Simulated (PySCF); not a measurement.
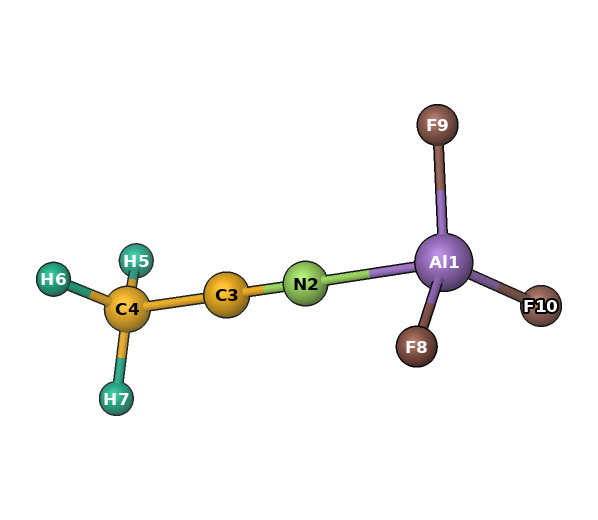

The computed structure is the end point of a PBE0-D3(BJ)/def2-SVP optimisation. No frequency run is at hand to confirm it as a minimum. Level of theory: delta-SCF UKS SCAN, pcX-2 on the ionised atom (unc-x2c-TZVPall on a metal), pcseg-1 elsewhere, spin-free X2C (PySCF 2.14.0).

Give the core-electron binding energies (to vacuum; p and d levels without spin–orbit splitting) of Al1 1s, Al1 2p, N2 1s, C3 1s, C4 1s, F8 1s.

```csv
atom,level,binding energy (eV)
Al1,1s,1567.9
Al1,2p,81.2
N2,1s,407.7
C3,1s,295.0
C4,1s,294.2
F8,1s,691.0
```

Time and hardware: the PySCF run behind this (10 atoms in its input) took 73 s (wall time) on one thread of Intel Xeon at 2.7 GHz, with a peak memory of 0.52 GiB. The host was shared with other jobs, which can slow a run.
